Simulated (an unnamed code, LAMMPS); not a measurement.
# Gaps and forces of glassy Ca3Al2Si3O12 (120 atoms) up the ladder of functionals, part 2 of 4

Aim: see how levels and forces of glassy Ca3Al2Si3O12 (120 atoms) change from semilocal to hybrid functionals, and at what cost.

unnamed code; Kohn-Sham DFT, PBE, PAW (set soft_2), plane waves.

The cell: 12 Al, 18 Ca, 72 O and 18 Si. The quench rate of 10 K/ps is many orders above laboratory rates. The starting topology of bonds comes from the classical model. Only the Γ point is sampled, in a cell whose shortest periodic width is 11 Å.

So far. Step 3 (Plane-wave single point): The r.m.s. force component of 1.3 eV/Å and the pressure of 5.9 GPa set the scale for the differences below.

### 4. Functional HSE06

HSE06 mixes in a quarter of exact exchange at short range, which counters self-interaction, at a higher cost.

This step: Kohn-Sham DFT, HSE06, PAW (set soft_2), plane waves (unnamed code).

Contents of input.yaml:

```yaml
crystal:
  lattice:
    - [11.47061, 0.0, 0.0]
    - [0.0, 11.47061, 0.0]
    - [0.0, 0.0, 11.47061]
  atoms:
    [... the 120 atom lines of step 3 ...]
kpoints:
  mp_grid: { grid: [1, 1, 1] }
hamiltonian:
  xc: hse06
scf:
  occupations: { method: fixed }
output:
  forces: true
  stress: true
  populations: true
  dos:
    method: { smearing: { sigma: 0.08 } }
    de: 0.1
    projected: { site_lists: { Al: [Al], Ca: [Ca], O: [O], Si: [Si] } }
  eigenvalues: true
```

On the command line:

```sh
> dft run input.yaml --threads 6 --pin off --max-ram 102400MiB --backend cuda --events-out ev --progress --plain --runs-dir out
```

The log of the run:

```text
Warning: output.stress: scf.convergence.dr2_threshold = 1e-7 eV (the SCF's general default) is looser than the 1.6e-9 eV advised for a printed stress (1e-10 eV for each atom of the cell: 120, of which 16 are counted). What an SCF threshold leaves in a stress goes as its square root, and in the free energy as the threshold itself, and one threshold admits the most on a small cell: [...]
Warning: output.stress: scf.exx.energy_threshold = 1e-6 eV is looser than the 1.6e-7 eV advised for a stress under a hybrid functional (1e-8 eV for each atom of the cell: 120, of which 16 are counted). Every SCF of the exchange loop can meet its threshold on dr2 while the loop round them stops early: [...]
exact exchange: scf.exx.singularity resolves to wigner_seitz, which cuts the screened interaction at the faces of the exchange supercell's Wigner-Seitz cell, so that each pair interacts once, at the shortest of its separations (the periodic images that this leaves out come, [...]
[...]
davidson cushion auto → on  (no smearing: the cushion is to keep the highest requested band from converging to the state above it; pin scf.eigensolver.cushion to override)
[...]
GPU FFT provider: cuFFT
GPU libraries: cuBLAS 13.8.2, cuFFT 12.4.0, cuSOLVER 12.3.4
Crystal: 120 atoms, lattice volume = 1509.244 Å³
Basis set: ecut = 420 eV, 29423 PW (Γ), exchange–correlation on 160×160×160 points (8 copies of the dense FFT grid, shifted against one another)
Bands: 480, of which v1, the nominal top of the filled ones, is band 360 counted from 1 (359 counted from 0)
Symmetry: 1 space group operations
[...]
k-points: 1
[...]
GPU buffer pool allocated for 512000 grid points (all kernels)
[...]
SCF iter   1: F=—  HF=-91610.797057 eV  |F-HF|=—  |Δ(HF+E_count)|=         —  Δρ=2.07e-3  dr2=6.93e-2  ethr=1.77e-3  ⟨swp⟩=11.0  Hψ=3607  notcnv=0  reapply=1
[...]
SCF iter   4: F=-91610.815697 eV  HF=-91610.815532 eV  |F-HF|=1.65e-4  |Δ(HF+E_count)|=   3.33e-3  Δρ=2.72e-4  dr2=7.39e-4  ethr=3.80e-7  ⟨swp⟩=4.0  Hψ=1379  notcnv=0
SCF 1 stopped early in 4 iterations: F = -91610.815697 eV  dr2 = 7.39e-4
[...]
GPU FFT provider: cuFFT
GPU libraries: cuBLAS 13.8.2, cuFFT 12.4.0, cuSOLVER 12.3.4
[...]
GPU buffer pool allocated for 512000 grid points (all kernels)
[...]
Exchange kernel: α = 0.2500, screened, ω = 0.2079 Å⁻¹, Wigner–Seitz truncation, v(0) = 964.0334 eV·Å³, q-mesh 1×1×1, nearest image of the exchange supercell L = 11.47 Å, pair-density grid 60×60×60, without the augmentation charges, whose exchange is taken in its separable form (sized by the pseudopotential files, [...]
Frozen-core exchange: fock
SCF iter   1: F=—  HF=-91632.318088 eV  |F-HF|=—  |Δ(HF+E_count)|=         —  Δρ=7.52e-3  dr2=1.04e0  ethr=1.03e-6  ⟨swp⟩=11.0  Hψ=3475  notcnv=0  reapply=1
[...]
iter 7 solved again at ethr=1.17e-8 eV; its pass at ethr=2.91e-7 eV (dr2=8.44e-5 eV) is discarded
SCF iter   7: F=-91632.186357 eV  HF=-91632.186421 eV  |F-HF|=6.38e-5  |Δ(HF+E_count)|=   1.20e-3  Δρ=8.14e-5  dr2=1.07e-4  ethr=1.17e-8  ⟨swp⟩=3.0  Hψ=2479  notcnv=0
SCF 2 stopped early in 7 iterations: F = -91632.186357 eV  dr2 = 1.07e-4
  Residual-converged pass: ⟨swp⟩=4.0  Hψ=1374  notcnv=0  max |occ|·‖R‖ = 5.3e-6 eV (tolerance 6.7e-6 eV)  dr2=1.07e-4  dr2_onsite=7.68e-6  max |Δocc| = 0.0e0
[...]
hybrid outer 1: dexx = +2.794e-1 eV, tail = 4.79e-4 eV
GPU FFT provider: cuFFT
GPU libraries: cuBLAS 13.8.2, cuFFT 12.4.0, cuSOLVER 12.3.4
GPU buffer pool allocated for 512000 grid points (all kernels)
[...]
Frozen-core exchange: fock
SCF iter   1: F=—  HF=-91632.182267 eV  |F-HF|=—  |Δ(HF+E_count)|=         —  Δρ=8.84e-5  dr2=1.03e-4  ethr=3.33e-7  ⟨swp⟩=7.0  Hψ=1264  notcnv=0
[...]
SCF iter   5: F=—  HF=-91632.182248 eV  |F-HF|=—  |Δ(HF+E_count)|=   9.61e-8  Δρ=2.07e-6  dr2=4.28e-8  ethr=6.31e-12  ⟨swp⟩=13.0  Hψ=1981  notcnv=0  reapply=1
SCF iter   6: F=-91632.182248 eV  HF=-91632.182248 eV  |F-HF|=4.22e-10  |Δ(HF+E_count)|=   3.57e-9  Δρ=3.83e-7  dr2=1.60e-9  ethr=9.92e-12 (applied; sched 5.84e-12)  ⟨swp⟩=3.0  Hψ=1185  notcnv=0
SCF 3 converged in 6 iterations: F = -91632.182248 eV  dr2 = 1.60e-9
[...]
hybrid outer 2: dexx = +5.934e-6 eV, tail = 4.57e-8 eV, Δε = 7.15e-3 eV (about 8.86e-5 eV left of the loop's levels), ΔF = 1.21e-2 eV/Å (tail 7.62e-4)
hybrid SCF converged: 2 outer / 13 inner (+4 warm-up), last move |dexx| = 5.93e-6 eV, tail = 4.57e-8 eV
Stability not checked: this state was not tested for a lower state beside it, because the functional holds exact exchange (a hybrid, or Hartree-Fock), whose exchange loop this test does not read (fock_operator; see scf.lower_state_search)
Free energy (F): -91632.182249 eV
Frozen-core exchange: fock
[...]
Internal energy: -91632.182249 eV  (E = F + TS)
E sigma→0 (E₀):  -91632.182249 eV
Fermi energy:    4.765405 eV
[...]
Σ components = -91632.182249   (vs F -91632.182249, Δ=1.46e-11)
--- Forces (eV/Å), atoms counted from 1 ---
  atom   1  Al    -0.15383041    -1.64589601    -0.68795172
  atom   2  Al    -1.08853948     0.43481524     0.53602372
  atom   3  Al    -0.72709175    -0.78768032     2.19975009
  atom   4  Al     0.22646583     0.18454671    -0.10913495
[...]
atom 120  Si    -0.13387004     2.29697246     1.34158264
  max |Σ_I F_I| component: 9.53e-5 eV/Å
--- Stress (GPa, compression-positive) ---
        2.217754       0.633788       1.948521
        0.633788      -0.274949       1.766641
        1.948518       1.766643       2.632255
  P = ⅓ Tr σ = 1.5250 GPa (15.250 kbar)
--- Band table (eV) ---
[...]
--- Löwdin populations: 120 sites ---
  site symbol       q [e]
     0     Al      1.6693
     1     Al      1.7663
     2     Al      1.6368
[...]
119     Si      2.2467
  spilling = 0.012895 (of n_electrons = 720.000000)
```

Wall time 47 s (1 × NVIDIA H100 80GB HBM3 with 6 threads of AMD EPYC 7R13 (Zen 3), shared host); peak memory 4.8 GiB.

That memory is the host's; the program planned up to 5.3 GiB on the GPU.

The program notes that the exchange threshold is loose for the stress and the SCF threshold is loose for the stress.

Forces differ from the reference by 173 meV/Å r.m.s., 14 % of their size; the pressure by -4.4 GPa and the gap by +1.6 eV.

Numbers from this run:

```
free energy                                      : -91632.1822 eV
free energy per atom                             : -763.6015 eV/atom
SCF cycles                                       : 17
pressure                                         : 1.525 GPa
r.m.s. force component                           : 1.194 eV/Å
longest force                                    : 5.356 eV/Å
Fermi energy                                     : 4.765 eV
gap (highest filled to lowest empty level) : 5.051 eV
spilling of the projection                       : 0.0129
```

Length of the force by element and coordination:

| element | coordination | atoms | mean length of the force (eV/Å) | spread | least | most |
| --- | --- | --- | --- | --- | --- | --- |
| Al | all | 12 | 1.42 | 0.549 | 0.312 | 2.45 |
| Al | 4 | 8 | 1.40 | 0.571 | 0.312 | 2.45 |
| Al | 5 | 2 | 1.89 | 0.0956 | 1.79 | 1.98 |
| Al | 6 | 2 | 1.01 | 0.329 | 0.678 | 1.34 |
| Ca | all | 18 | 1.05 | 0.528 | 0.295 | 2.35 |
| Ca | 5 | 2 | 0.853 | 0.0961 | 0.757 | 0.949 |
| Ca | 6 | 8 | 1.09 | 0.562 | 0.446 | 2.35 |
| Ca | 7 | 3 | 0.855 | 0.533 | 0.295 | 1.57 |
| Ca | 8 | 1 | 0.435 | 0 | 0.435 | 0.435 |
| Ca | 9 | 3 | 1.12 | 0.117 | 1.01 | 1.28 |
| Ca | 10 | 1 | 2.05 | 0 | 2.05 | 2.05 |
| O | all | 72 | 1.84 | 0.894 | 0.451 | 5.17 |
| O | 2 | 8 | 2.18 | 0.958 | 1.22 | 3.92 |
| O | 3 | 26 | 2.07 | 0.967 | 0.760 | 5.17 |
| O | 4 | 34 | 1.65 | 0.758 | 0.590 | 3.95 |
| O | 5 | 4 | 1.34 | 0.667 | 0.451 | 2.00 |
| Si | all | 18 | 2.75 | 1.12 | 1.01 | 5.36 |

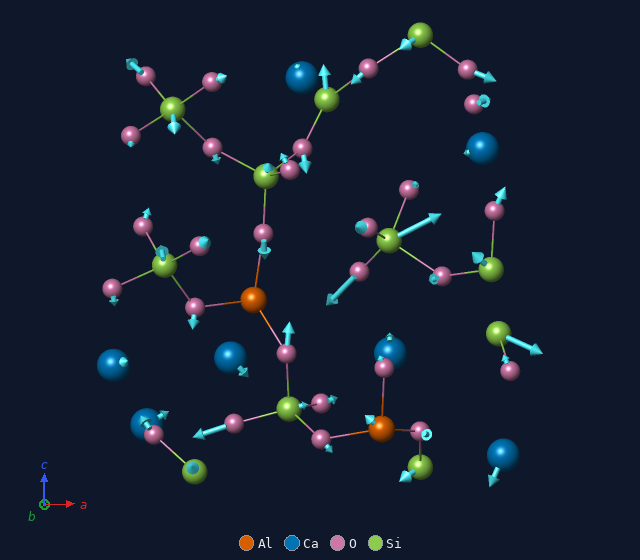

Forces as arrows; the longest in the cell is 5.36 eV/Å. Drawn is a slice 4 Å thick, seen along the normal of the ac plane.

Löwdin charges by element and coordination (they lack the spilled electrons, 0.077 e an atom on average):

| element | coordination | atoms | mean charge (e) | spread | least | most |
| --- | --- | --- | --- | --- | --- | --- |
| Al | all | 12 | 1.30 | 0.0513 | 1.22 | 1.39 |
| Al | 4 | 8 | 1.31 | 0.0519 | 1.23 | 1.39 |
| Al | 5 | 2 | 1.30 | 0.0306 | 1.27 | 1.33 |
| Al | 6 | 2 | 1.25 | 0.0293 | 1.22 | 1.28 |
| Ca | all | 18 | 1.78 | 0.022 | 1.73 | 1.82 |
| Ca | 5 | 2 | 1.78 | 0.0044 | 1.77 | 1.78 |
| Ca | 6 | 8 | 1.77 | 0.0215 | 1.73 | 1.80 |
| Ca | 7 | 3 | 1.77 | 0.0075 | 1.77 | 1.78 |
| Ca | 8 | 1 | 1.81 | 0 | 1.81 | 1.81 |
| Ca | 9 | 3 | 1.79 | 0.0216 | 1.78 | 1.82 |
| Ca | 10 | 1 | 1.81 | 0 | 1.81 | 1.81 |
| O | all | 72 | -0.964 | 0.0987 | -1.36 | -0.822 |
| O | 2 | 8 | -0.884 | 0.0779 | -1.02 | -0.829 |
| O | 3 | 26 | -0.931 | 0.0672 | -1.08 | -0.822 |
| O | 4 | 34 | -0.993 | 0.0835 | -1.18 | -0.844 |
| O | 5 | 4 | -1.09 | 0.182 | -1.36 | -0.875 |
| Si | all | 18 | 1.73 | 0.0427 | 1.63 | 1.81 |

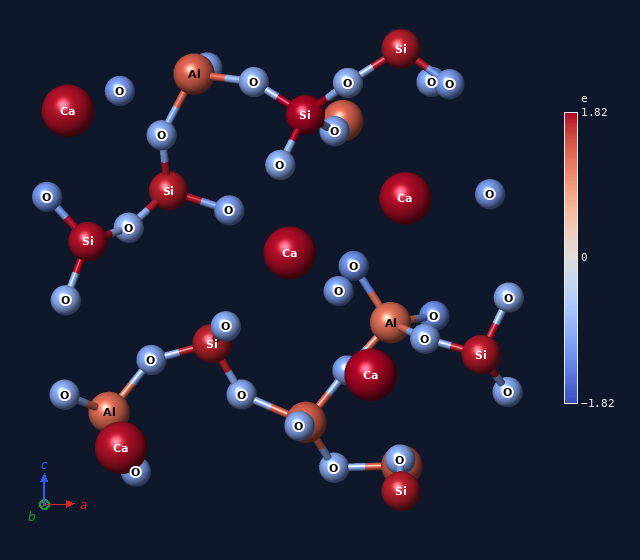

Atoms coloured by Löwdin charge. Drawn is a slice 4 Å thick, seen along the normal of the ac plane. Bonds to atoms that aren't drawn are left out.

States in the cell by windows of 1 eV, zero at the Fermi level; the larger projections on atomic orbitals stand beside the total:

| from (eV) | to (eV) | total | O p |
| --- | --- | --- | --- |
| -10 | -9 | 6.1 | 4.2 |
| -9 | -8 | 11.8 | 8.3 |
| -8 | -7 | 18.3 | 13.4 |
| -7 | -6 | 27.3 | 21.0 |
| -6 | -5 | 40.4 | 32.1 |
| -5 | -4 | 61.0 | 51.2 |
| -4 | -3 | 69.7 | 62.8 |
| -3 | -2 | 83.9 | 78.3 |
| -2 | -1 | 75.8 | 72.1 |
| -1 | 0 | 32.9 | 31.4 |
| 0 | 1 | 2.9 | 2.7 |
| 1 | 4 | 0.0 | 0.0 |
| 4 | 5 | 0.1 | 0.0 |

The curve was stored every 0.10 eV, coarse against its broadening of 0.08 eV, so these counts are rough.

With fixed occupations the program's Fermi level is the highest filled level; weight inside the gap is the broadening of levels at its edges.

Between -26 and -10 eV lie 254 more states.

The stored curve holds about 684 of the 720 electrons; the rest, give or take the few that broadening carries across the Fermi level, lie in deeper levels below its range.

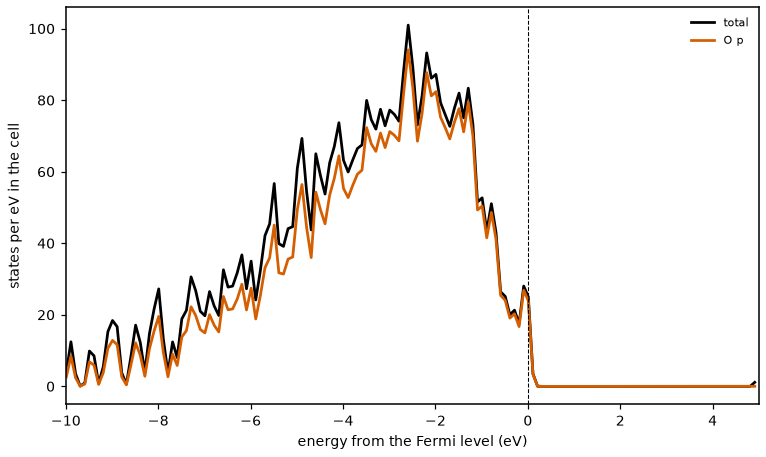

Total and projected density of states, with the broadening of the input.

The levels nearest the highest filled one (over half full), pooled over k-points and spins:

| level less the highest filled one (eV) | occupation |
| --- | --- |
| -0.430 | 2 |
| -0.303 | 2 |
| -0.227 | 2 |
| -0.0872 | 2 |
| -0.0424 | 2 |
| 0 | 2 |
| 5.05 | 0 |
| 5.87 | 0 |
| 5.93 | 0 |
| 6.18 | 0 |
| 6.20 | 0 |
| 6.24 | 0 |

### 5. Functional r2SCAN (500 eV)

The meta-GGA r2SCAN uses the kinetic energy density as well as the density and its gradient. Besides, the cutoff goes from 420 to 500 eV.

This step: Kohn-Sham DFT, r2SCAN, PAW (set soft_2), plane waves (unnamed code).

input.yaml: that of step 4 with these lines changed.

```diff
@@ -10,3 +10,3 @@
 hamiltonian:
-  xc: hse06
+  xc: r2scan
 scf:
```

The log of the run:

```text
[...]
GPU FFT provider: cuFFT
GPU libraries: cuBLAS 13.8.2, cuFFT 12.4.0, cuSOLVER 12.3.4
Crystal: 120 atoms, lattice volume = 1509.244 Å³
Basis set: ecut = 500 eV, 38401 PW (Γ), exchange–correlation on 360×360×360 points (64 copies of the dense FFT grid, shifted against one another)
Bands: 480, of which v1, the nominal top of the filled ones, is band 360 counted from 1 (359 counted from 0)
Symmetry: 1 space group operations
[...]
k-points: 1
[...]
GPU buffer pool allocated for 729000 grid points (all kernels)
GPU transforms: local potential: pruned to the plane-wave sphere, on 81×81×81; band sums: pruned to the plane-wave sphere, on 90×90×90
[...]
SCF iter   1: F=—  HF=-91893.074224 eV  |F-HF|=—  |Δ(HF+E_count)|=         —  Δρ=8.58e-3  dr2=1.23e0  dr2_τ=8.17e0  ethr=1.77e-3  ⟨swp⟩=6.0  Hψ=1749  notcnv=0  defer=113
[...]
SCF iter   9: F=—  HF=-91896.853752 eV  |F-HF|=—  |Δ(HF+E_count)|=   1.23e-7  Δρ=2.95e-6  dr2=1.32e-7  dr2_τ=1.40e-8  ethr=2.39e-10  ⟨swp⟩=2.0  Hψ=632  notcnv=0  defer=116
SCF iter  10: F=-91896.853752 eV  HF=-91896.853752 eV  |F-HF|=1.59e-8  |Δ(HF+E_count)|=   3.18e-8  Δρ=1.91e-6  dr2=4.17e-8  dr2_τ=6.82e-9  ethr=1.39e-11  ⟨swp⟩=19.0  Hψ=3385  notcnv=0
SCF 1 converged in 10 iterations: F = -91896.853752 eV  dr2 = 4.17e-8
[...]
SCF converged after 10 iterations
Free energy (F): -91896.853752 eV
[...]
Internal energy: -91896.853752 eV  (E = F + TS)
E sigma→0 (E₀):  -91896.853752 eV
Fermi energy:    5.556047 eV
[...]
Σ components = -91896.853752   (vs F -91896.853752, Δ=0.00e0)
--- Forces (eV/Å), atoms counted from 1 ---
  atom   1  Al    -0.20828733    -1.64694294    -0.66350486
  atom   2  Al    -1.07361922     0.39635463     0.56731452
  atom   3  Al    -0.82832281    -0.79280667     2.14676921
  atom   4  Al     0.26779891     0.17188190    -0.07453659
[...]
atom 120  Si    -0.20079447     2.29947123     1.29411552
  max |Σ_I F_I| component: 3.90e-4 eV/Å
--- Stress (GPa, compression-positive) ---
        2.165510       0.614768       1.915271
        0.614768      -0.379463       1.827643
        1.915260       1.827656       2.465342
  P = ⅓ Tr σ = 1.4171 GPa (14.171 kbar)
--- Band table (eV) ---
[...]
--- Löwdin populations: 120 sites ---
  site symbol       q [e]
     0     Al      1.6672
     1     Al      1.7684
     2     Al      1.6375
[...]
119     Si      2.2399
  spilling = 0.013213 (of n_electrons = 720.000000)
```

Elapsed: 4.7 s, on 1 × NVIDIA H100 80GB HBM3 with 6 threads; peak memory 1.5 GiB; 8 s of CPU time.

That memory is the host's; the program planned up to 5.5 GiB on the GPU.

Forces differ from the reference by 140 meV/Å r.m.s., 11 % of their size; the pressure by -4.5 GPa and the gap by +0.54 eV.

### 6. Functional LDA

LDA has no gradient correction and tends to overbind.

This step: Kohn-Sham DFT, LDA, PAW (set soft_2), plane waves (unnamed code).

input.yaml: that of step 5 with these lines changed.

```diff
@@ -10,3 +10,3 @@
 hamiltonian:
-  xc: r2scan
+  xc: lda
 scf:
```

The log of the run:

```text
[...]
GPU FFT provider: cuFFT
GPU libraries: cuBLAS 13.8.2, cuFFT 12.4.0, cuSOLVER 12.3.4
Crystal: 120 atoms, lattice volume = 1509.244 Å³
Basis set: ecut = 420 eV, 29423 PW (Γ)
Bands: 480, of which v1, the nominal top of the filled ones, is band 360 counted from 1 (359 counted from 0)
Symmetry: 1 space group operations
[...]
k-points: 1
[...]
GPU buffer pool allocated for 512000 grid points (all kernels)
[...]
SCF iter   1: F=—  HF=-89165.381058 eV  |F-HF|=—  |Δ(HF+E_count)|=         —  Δρ=1.47e-2  dr2=3.03e0  ethr=1.77e-3  ⟨swp⟩=7.0  Hψ=2024  notcnv=0  defer=117
[...]
SCF iter   9: F=—  HF=-89164.536218 eV  |F-HF|=—  |Δ(HF+E_count)|=   4.55e-7  Δρ=4.61e-6  dr2=3.02e-7  ethr=6.30e-10  ⟨swp⟩=2.0  Hψ=602  notcnv=0  defer=115
SCF iter  10: F=-89164.536218 eV  HF=-89164.536218 eV  |F-HF|=1.78e-8  |Δ(HF+E_count)|=   7.54e-8  Δρ=2.10e-6  dr2=6.46e-8  ethr=1.39e-11  ⟨swp⟩=18.0  Hψ=3290  notcnv=0
SCF 1 converged in 10 iterations: F = -89164.536218 eV  dr2 = 6.46e-8
[...]
SCF converged after 10 iterations
Free energy (F): -89164.536218 eV
[...]
Internal energy: -89164.536218 eV  (E = F + TS)
E sigma→0 (E₀):  -89164.536218 eV
Fermi energy:    5.510646 eV
[...]
Σ components = -89164.536218   (vs F -89164.536218, Δ=0.00e0)
--- Forces (eV/Å), atoms counted from 1 ---
  atom   1  Al    -0.25294916    -1.56097659    -0.62587880
  atom   2  Al    -1.02576016     0.37440304     0.49881404
  atom   3  Al    -0.74635918    -0.78845283     2.05270330
  atom   4  Al     0.27744563     0.17121097    -0.05801728
[...]
atom 120  Si    -0.16171576     2.20524230     1.24981410
  max |Σ_I F_I| component: 1.25e-4 eV/Å
--- Stress (GPa, compression-positive) ---
       -1.626385       0.617939       1.834789
        0.617939      -3.980935       1.640737
        1.834789       1.640738      -1.317525
  P = ⅓ Tr σ = -2.3083 GPa (-23.083 kbar)
--- Band table (eV) ---
[...]
--- Löwdin populations: 120 sites ---
  site symbol       q [e]
     0     Al      1.7720
     1     Al      1.8700
     2     Al      1.7424
[...]
119     Si      2.3496
  spilling = 0.014069 (of n_electrons = 720.000000)
```

Elapsed: 3 s, on 1 × NVIDIA H100 80GB HBM3 with 6 threads; peak memory 1.2 GiB; 5.1 s of CPU time.

That memory is the host's; the program planned up to 4.7 GiB on the GPU.

Forces differ from the reference by 139 meV/Å r.m.s., 11 % of their size; the pressure by -8.2 GPa and the gap by -0.18 eV.

(Part 2 of 4 ends here.)

[Logs are printed without paths, hosts, clocks, repeated set-up lines and the standing remarks that a program may print on its own settings, such as how far it seeks lower states.]

[Hosts, paths, dates, database ids (printed as entryN), source tags and the programs' standing remarks are cut or masked in the printed files.]
